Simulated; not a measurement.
**Single-point calculation, with input and output: CmB2**

System: CmB2 (6 atoms in the cell).
Method: DFT PBE, scalar-relativistic, plane waves, PAW, spin-polarised.

The structure was built on a prototype by a generator; it need not be a known phase. It belongs to a series of runs on one base structure; here: antiferromagnetic, doubled cell, propagation vector (0, 0, 1/2). Figures and captions count atoms from 1; the log counts them from 0 in places.

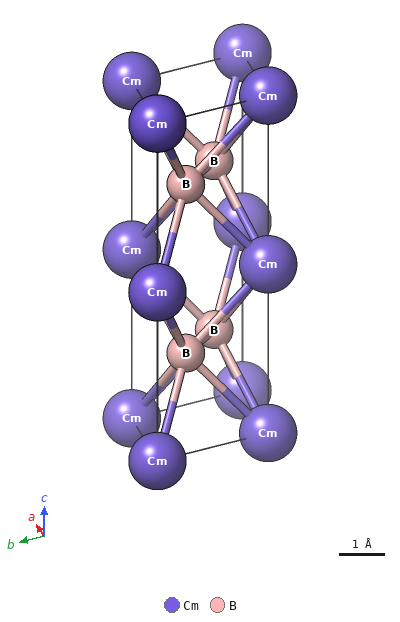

The structure (ball-and-stick view of the cell of the calculation, seen at an oblique angle). Near neighbours in the crystal (not all of them lie inside the picture): Cm has 12 B at 2.75 Å; B has 3 B at 1.89 Å and 6 Cm at 2.75 Å.

Summary

- outcome: converged
- space group (tolerance 0.01 Å): P6/mmm (191)
- electrons treated: 48
- free energy: −33014.3334 eV
- Fermi energy: 16.077 eV
- gap on the k-point mesh: none (metallic)
- net moment of the cell: 0.00 μB
- integrated absolute moment: 13.76 μB
- pressure: 0.18 GPa
- largest force (length of the vector): under 0.001 eV/Å
- hardware: 2 threads of Intel Xeon @ 2.50GHz (Skylake/Cascade Lake), 64 GiB of memory available, shared host
- wall time: 11 s (CPU time 22 s)
- peak memory: 0.63 GiB

The electronic state found may not be the lowest one. Warnings of the run: another magnetic order may lie lower. Spin–orbit coupling is left out, which matters for Cm.

Input
```yaml
crystal:
  lattice:
    - [3.2702802462, 1.0e-10, 0.0]
    - [-1.6351401232, 2.8321457706, 0.0]
    - [0.0, 0.0, 7.9799072575]
  atoms:
    - { symbol: Cm, position: [0.0, 0.0, 0.0], spin: 7.0 }
    - { symbol: B, position: [0.3333333333, 0.6666666667, 0.25] }
    - { symbol: B, position: [0.6666666667, 0.3333333333, 0.25] }
    - { symbol: Cm, position: [0.0, 0.0, 0.5], spin: -7.0 }
    - { symbol: B, position: [0.3333333333, 0.6666666667, 0.75] }
    - { symbol: B, position: [0.6666666667, 0.3333333333, 0.75] }
basis:
  ecutwfc: 420
  ecutrho_ratio: 4
kpoints:
  mp_grid: { grid: [12, 12, 4] }
hamiltonian:
  xc: pbe
scf:
  occupations: { method: gaussian, width: 0.05 }
output:
  forces: true
  stress: true
  eigenvalues: true
  populations: true
  write_density: true
  write_potential: true
  elf: true
  volumetric_format: npy
magnetization:
  spin_polarized: true
```

Launch command:
```bash
dft run input.yaml --threads 2 --pin off --max-ram 3072MiB --backend cpu --events-out ev --progress --plain --runs-dir out
```

What the program printed
```
Cm: projections on atomic orbitals take those of the free atom [Xe 4f14 5d10] 5f7 6s2 6p6 6d1 7s2, of charge +0.00 (hamiltonian.pseudopotentials.projection_atoms); the dataset's partial waves leave at most 1.5e-4 of an orbital's norm unspanned inside its sphere
Engine: dft, x86_64-unknown-linux-gnu
Pseudopotentials: kind: paw
Pseudopotential: Cm, paw, valence charge 18, recommended cutoff 420 eV (normal), Cm.paw
Pseudopotential: B, paw, valence charge 3, recommended cutoff 420 eV (normal), B.paw
Functional definition: PBE
  parameter kappa = 0.804
  parameter beta = 0.06672455060314922
  exchange = pbe_x(kappa = kappa, mu = beta*pi^2/3)
  correlation = pbe_c(beta = beta)
Crystal: 6 atoms, lattice volume = 73.909 Å³
Basis set: ecut = 420 eV, 1515 PW (Γ), exchange–correlation on 48×48×108 points (8 copies of the dense FFT grid, shifted against one another)
Bands: 38, of which v1, the nominal top of the filled ones, is band 24 counted from 1 (23 counted from 0)
Symmetry: 24 space group operations
Space group: P6/mmm (ITA 191), of the structure as read, at distance tolerance 4.2e-5 Å
Magnetic group: BNS 191.242 (UNI 1472), of the structure as read, at distance tolerance 4.2e-5 Å
k-points: 57 of 576
Non-local potential: Cm, projectors of the file, l = 0: 3, l = 1: 2, l = 2: 2, l = 3: 3
Non-local potential: B, projectors of the file, l = 0: 2, l = 1: 2, l = 2: 1
PAW form: soft (Blöchl's): semilocal exchange-correlation on the pseudo side does not see the compensation charge
PAW one-centre angular grid: Cm, 590 points (default); XC on 64 Gauss nodes
PAW one-centre angular grid: B, 110 points (default); XC on 64 Gauss nodes
Initial density: superposition of atomic densities (chi_scale 0.1, normalization cell, long waves kept (reshape's long-wave potential 0.00 eV rms))
Starting moments: Σ|m| = 14 μB on 2 of 6 sites
Starting magnetic order: antiferromagnet; a translation exchanges its spin sublattices: spin-degenerate at every k-point
Initial wavefunctions: pseudopotential atomic-orbital guess
Functional: x = pbe(κ = 0.804, μ = 0.2195149727645171), c = pbe(β = 0.06672455060314922)
SCF iter   1: F=—  HF=-33016.153055 eV  |F-HF|=—  |Δ(HF+E_count)|=         —  Δρ=4.33e-2 (↑4.33e-2 ↓4.33e-2)  dr2=7.58e0  dr2_m=2.23e-1  M=0.000 μB ∫|m|=13.571 μB  β_m=0.30  ethr=3.10e-3  ⟨swp⟩=4.1  Hψ=7031  notcnv=0  defer=91
Mixer restart at iter 1: flushing history
preconditioner: auto → Kerker (q_TF=auto, 2.539 Å⁻¹)  [metal: Δε(μ)=0.028 eV  Ē_g=10.794 eV  σ=0.050 eV  W_gap=0.31  n_scr=24 (ndim 8)  ℏωp=28.7 eV  f_vac=0.000  D(μ)=3.91/eV (n_scr^D=36)]
spin=Collinear: Kerker preconditioning applied to the charge; magnetization (m = ρ↑ − ρ↓) channel mixes plain (no charge-response kernel on spin).
SCF iter   2: F=—  HF=-33015.285104 eV  |F-HF|=—  |Δ(HF+E_count)|=   8.68e-1  Δρ=2.80e-2 (↑2.80e-2 ↓2.80e-2)  dr2=3.69e0  dr2_m=5.41e-2  M=0.000 μB ∫|m|=13.665 μB  β_m=0.56  ethr=3.10e-3  ⟨swp⟩=2.3  Hψ=3881  notcnv=0  defer=321
SCF iter   3: F=—  HF=-33014.303025 eV  |F-HF|=—  |Δ(HF+E_count)|=   9.82e-1  Δρ=4.78e-3 (↑4.78e-3 ↓4.78e-3)  dr2=8.70e-2  dr2_m=9.57e-4  M=0.000 μB ∫|m|=13.789 μB  β_m=0.64  ethr=3.10e-3  ⟨swp⟩=2.5  Hψ=3677  notcnv=0  defer=323
SCF iter   4: F=—  HF=-33014.290501 eV  |F-HF|=—  |Δ(HF+E_count)|=   1.25e-2  Δρ=2.59e-3 (↑2.59e-3 ↓2.59e-3)  dr2=9.87e-3  dr2_m=7.83e-4  M=0.000 μB ∫|m|=13.815 μB  β_m=0.82  ethr=1.81e-4  ⟨swp⟩=2.9  Hψ=4098  notcnv=0  defer=326
SCF iter   5: F=—  HF=-33014.326448 eV  |F-HF|=—  |Δ(HF+E_count)|=   3.59e-2  Δρ=1.33e-3 (↑1.33e-3 ↓1.33e-3)  dr2=4.97e-3  dr2_m=6.21e-5  M=0.000 μB ∫|m|=13.795 μB  β_m=0.91  ethr=2.06e-5  ⟨swp⟩=2.0  Hψ=3658  notcnv=0  defer=326
SCF iter   6: F=—  HF=-33014.332747 eV  |F-HF|=—  |Δ(HF+E_count)|=   6.30e-3  Δρ=4.16e-4 (↑4.16e-4 ↓4.16e-4)  dr2=1.67e-4  dr2_m=7.61e-5  M=0.000 μB ∫|m|=13.771 μB  β_m=0.96  ethr=1.03e-5  ⟨swp⟩=2.0  Hψ=4005  notcnv=0  defer=326
SCF iter   7: F=—  HF=-33014.333417 eV  |F-HF|=—  |Δ(HF+E_count)|=   6.71e-4  Δρ=8.38e-5 (↑8.38e-5 ↓8.38e-5)  dr2=2.67e-5  dr2_m=1.05e-6  M=0.000 μB ∫|m|=13.763 μB  β_m=0.98  ethr=3.48e-7  ⟨swp⟩=2.0  Hψ=3534  notcnv=0  defer=326
SCF iter   8: F=—  HF=-33014.333447 eV  |F-HF|=—  |Δ(HF+E_count)|=   3.02e-5  Δρ=1.86e-5 (↑1.86e-5 ↓1.86e-5)  dr2=7.97e-7  dr2_m=7.38e-8  M=0.000 μB ∫|m|=13.761 μB  β_m=0.99  ethr=5.56e-8  ⟨swp⟩=2.0  Hψ=3422  notcnv=0  defer=326
SCF iter   9: F=—  HF=-33014.333448 eV  |F-HF|=—  |Δ(HF+E_count)|=   7.70e-7  Δρ=3.52e-6 (↑3.52e-6 ↓3.52e-6)  dr2=2.84e-8  dr2_m=1.73e-9  M=0.000 μB ∫|m|=13.761 μB  β_m=0.99  ethr=1.66e-9  ⟨swp⟩=2.0  Hψ=3543  notcnv=0  defer=326
SCF iter  10: F=-33014.333448 eV  HF=-33014.333448 eV  |F-HF|=7.36e-8  |Δ(HF+E_count)|=   5.13e-8  Δρ=5.16e-6 (↑5.16e-6 ↓5.16e-6)  dr2=9.01e-8  dr2_m=1.87e-10  M=0.000 μB ∫|m|=13.761 μB  ethr=5.92e-11  ⟨swp⟩=11.1  Hψ=13891  notcnv=0
SCF 1 converged in 10 iterations: F = -33014.333448 eV  dr2 = 9.01e-8
  greatest PAW one-centre occupation: 0.995 electrons in one spin orbital (limit 2), on the Cm atom at site 3 (counted from 0), in its partial waves of l = 0
```

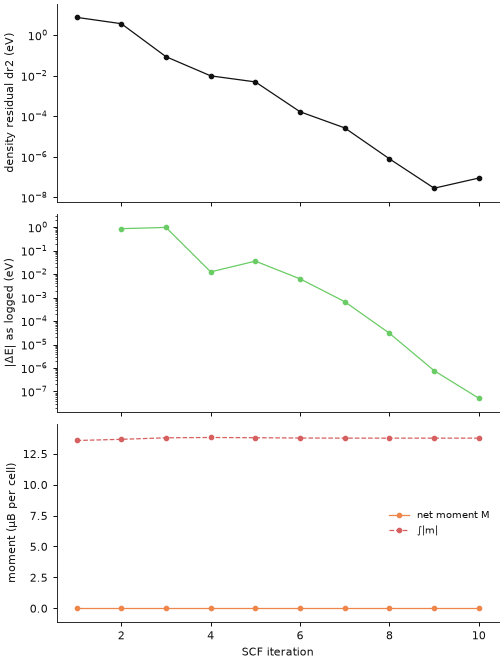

Convergence of the self-consistent field: density residual dr2, size of the energy change and magnetic moment against the SCF iteration. The residual comes down, with one marked jump up, by a factor of about 3, at step 10. The net moment stays at 0.0 μB per cell.

```
WARN: an SCF from ferromagnetic starting moments (-7.00, 0.00, 0.00, -7.00, 0.00, 0.00 Bohr magnetons, atom by atom) was not made, by what the run has read of turns of its moments that order reads lower: the deck asks for what bars it, or types moments that do (magnetization.spin_polarized, in the input reference, names some of the keys), or the run goes by scf.lower_state_search: light, the default, which as a rule tries one only behind a close that has lost an order of both signs, or on which an open d or half-filled 4f shell of a PAW file has lost a moment that was set nearer to Hund's than to what is left; or, under a Hubbard U, one that names an f shell that the input leaves bare beside given moments, or a larger moment for a shell of low spin that is given one. standard, with a start from the atoms, tries one behind each close (in a relaxation, ahead of its steps or at their end). To set out from that order, type those moments (crystal.atoms[].spin; where shells were raised to Hund's moment, beside crystal.symmetry.detect: false) under scf.lower_state_search: light. The bands of the close that named these starting moments, or of the one ahead of a search that led to it (under cold or Methfessel-Paxton smearing those of the Gaussian ahead of it) read a cost of -44.92 meV for the turn to them, carried on from a small turn
SCF converged after 10 iterations
Magnetization: 0.0000 μB (24.0000 up, 24.0000 down)
Absolute magnetization: 13.7610 μB (∫|ρ↑−ρ↓|, with the PAW one-centre terms)
Spin contamination: 6.8860 ħ² per cell (⟨S²⟩ above its minimum at these occupations)
Per-site moments (μB) at R_I (Å): [(6.412583929687123, 1.1330499851075257), (-9.464675015086872e-17, 0.7788400869361238), (-3.647312530230819e-16, 0.7788400869361238), (-6.412583929687123, 1.133049985107526), (9.452826397274602e-17, 0.7788400869361238), (1.532487179892126e-16, 0.7788400869361238)]
Free energy (F): -33014.333448 eV
Harris-Foulkes:  -33014.333448 eV  (|F-HF|=7.36e-8)
Internal energy: -33014.325613 eV  (E = F + TS)
E sigma→0 (E₀):  -33014.329531 eV
Entropy (-TS):   -0.007835 eV (-1.306 meV/atom)
Fermi energy:    16.076523 eV
--- Per-component energies (eV) ---
  E_band       = 240.925884
  E_kinetic    = 917.861776
  E_local      = -3279.654720  (includes V_loc(G=0)·N_el)
  E_nonlocal   = 1588.284476
  E_hartree    = 1254.351160
  E_xc         = -488.041796
  E_vxc        = -547.024216  (∫ρ·V_xc dr)
  E_paw        = -28113.838720  (= ΣΔE_a)
  E_vpaw       = -947.264812  (= ΣTr[D̂ρ^β])
  E_aug_tail   = -0.000010  (compensation charges beyond the density's cutoff)
  E_ewald      = -4893.287780
  E_smearing   = -0.007835  (= −TS)
  E_closure    = 0.000000  (closes the sum)
  Σ components = -33014.333448   (vs F -33014.333448, Δ=0.00e0)
--- Forces (eV/Å), atoms counted from 1 ---
  atom   1  Cm     0.00000000     0.00000000     0.00000000
  atom   2  B      0.00000000     0.00000000    -0.00000000
  atom   3  B     -0.00000000    -0.00000000    -0.00000000
  atom   4  Cm     0.00000000    -0.00000000     0.00000000
  atom   5  B      0.00000000     0.00000000     0.00000000
  atom   6  B     -0.00000000    -0.00000000     0.00000000
  max |Σ_I F_I| component: 3.70e-17 eV/Å
--- Stress (GPa, compression-positive) ---
       -0.270276       0.000000       0.000000
        0.000000      -0.270276       0.000000
        0.000000       0.000000       1.083495
  P = ⅓ Tr σ = 0.1810 GPa (1.810 kbar)
--- Band table (eV; the first three rows and the last of 114) ---
  k-point 0 ↑: bands = ["-34.7666", "-31.1587", "-5.1508", "-3.9176", "-3.9176", "-2.6962", "-1.2142", "-1.2142", "4.9850", "7.6729", "10.3486", "13.3216", "13.5215", "13.6967", "13.6967", "14.1887", "14.1887", "14.5209", "14.6484", "15.3417", "15.3417", "15.4089", "16.1474", "16.1474", "16.4911", "17.8942", "17.8942", "18.0095", "18.4559", "18.4761", "18.4761", "18.7399", "19.2035", "19.2035", "19.2510", "19.2510", "21.9184", "21.9184"]
  k-point 1 ↑: bands = ["-34.7665", "-31.1587", "-5.1416", "-3.9176", "-3.9176", "-2.7212", "-1.2142", "-1.2142", "5.2768", "7.0656", "11.0218", "13.2585", "13.3217", "13.6939", "13.6939", "14.1437", "14.1873", "14.1873", "14.5209", "15.3540", "15.3540", "15.9195", "16.1761", "16.1761", "16.4911", "17.8466", "17.8466", "17.9800", "18.1150", "18.1150", "18.4559", "18.5747", "19.5655", "19.5655", "19.7485", "19.7485", "21.6423", "21.6423"]
  k-point 2 ↑: bands = ["-34.7665", "-31.1587", "-5.1322", "-3.9175", "-3.9175", "-2.7462", "-1.2142", "-1.2142", "6.0273", "6.0873", "12.1389", "12.3418", "13.3217", "13.6910", "13.6910", "13.9523", "14.1860", "14.1860", "14.5210", "15.3661", "15.3661", "16.2085", "16.2085", "16.2667", "16.4911", "17.8068", "17.8068", "17.8888", "17.8888", "17.9194", "18.4165", "18.4559", "20.2351", "20.2351", "20.3024", "20.3024", "20.6223", "20.6223"]
  k-point 56 ↓: bands = ["-34.6397", "-31.0054", "-5.2786", "-5.2786", "-4.6096", "-2.8250", "-2.8250", "-2.0123", "9.3772", "9.3772", "9.3854", "9.3854", "11.8342", "11.8672", "13.7510", "13.9783", "13.9783", "13.9923", "13.9923", "14.2709", "14.3314", "15.2675", "15.2675", "15.8774", "15.8774", "17.3006", "17.6139", "17.6139", "18.0531", "18.1163", "18.1163", "18.1201", "21.2930", "21.2930", "22.0253", "22.0253", "22.5616", "23.6100"]
--- Löwdin populations: 6 sites ---
  site symbol       q [e]    m [muB]
     0     Cm     17.6664     6.8272
     1      B      3.1536    -0.0000
     2      B      3.1536    -0.0000
     3     Cm     17.6664    -6.8272
     4      B      3.1536    -0.0000
     5      B      3.1536    -0.0000
  spilling = 0.001100 (of n_electrons = 48.000000)
```

File populations.tsv
```
# site	symbol	l	j	q_up	q_dn
# orbitals = lowdin
# n_electrons = 48.000000
# spilling = 0.001100
# projection_atom_Cm: [Xe 4f14 5d10] 5f7 6s2 6p6 6d1 7s2
0	Cm	0_6S	-	0.953267	0.956076
0	Cm	0_7S	-	0.186417	0.158041
0	Cm	1_6P	-	2.961792	2.935106
0	Cm	2_6D	-	1.310546	1.083429
0	Cm	3_5F	-	6.834748	0.286940
1	B	0_2S	-	0.368646	0.368646
1	B	1_2P	-	1.208163	1.208163
2	B	0_2S	-	0.368646	0.368646
2	B	1_2P	-	1.208163	1.208163
3	Cm	0_6S	-	0.956076	0.953267
3	Cm	0_7S	-	0.158041	0.186417
3	Cm	1_6P	-	2.935106	2.961792
3	Cm	2_6D	-	1.083429	1.310546
3	Cm	3_5F	-	0.286940	6.834748
4	B	0_2S	-	0.368646	0.368646
4	B	1_2P	-	1.208163	1.208163
5	B	0_2S	-	0.368646	0.368646
5	B	1_2P	-	1.208163	1.208163
```

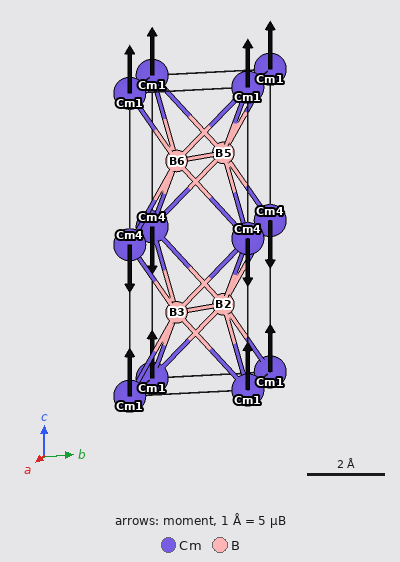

Magnetic moments of the sites as black arrows (ball-and-stick view of the cell of the calculation, seen slightly off an axis; atoms are numbered from 1 in the order of the input); small moments hardly show. The run is collinear, so the axis drawn is arbitrary. Site moments: Cm1 (6.41 μB); Cm4 (−6.41 μB). They are counted near the atoms and needn't add up to the moment of the cell.

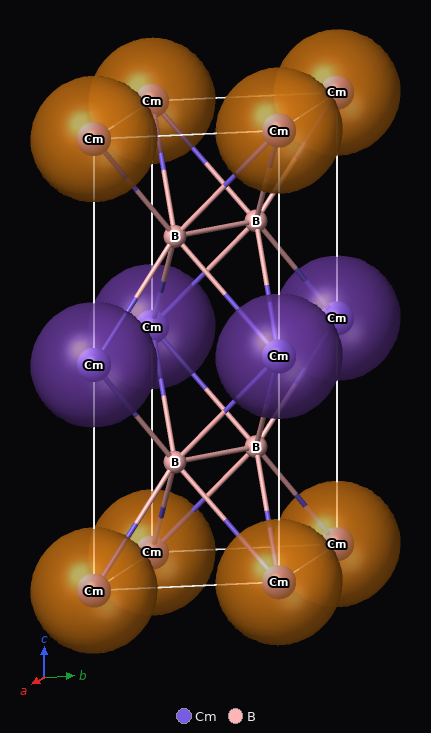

Isosurfaces of the spin density (up minus down) at +0.15 (orange) and −0.15 e/Å³ (purple), seen slightly off an axis. Sticks mark near contacts. The outline is the cell set on symmetry axes of the magnetic structure. The cell of the calculation (6 atoms) carries 0.0 μB net. The fields are those of the smooth PAW valence density.

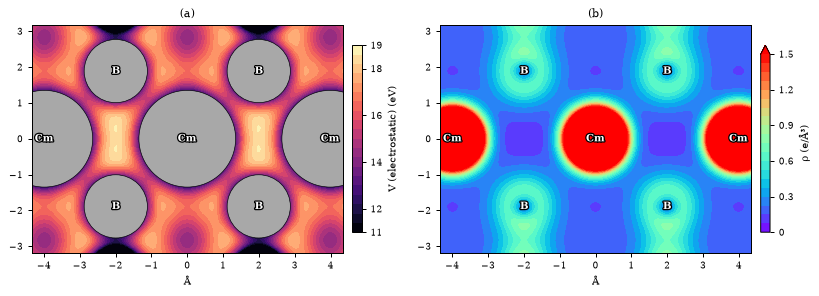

(a) electrostatic potential (local pseudopotential plus Hartree) felt by an electron; (b) valence electron density on the (110) plane of the conventional cell of the magnetic structure. Grey discs, where drawn, cover atomic cores. The plane passes through Cm and B nuclei. Cm–B (2.75 Å): ρ at the midpoint is about 0.28 e/Å³. Away from the nuclei the density in this plane falls to 0.1 e/Å³ at its lowest. Outside the cores the potential energy rises away from the atoms and is highest about 1.6 Å from the nearest atoms; outside the discs it spans about 7 eV, and its zero is arbitrary.
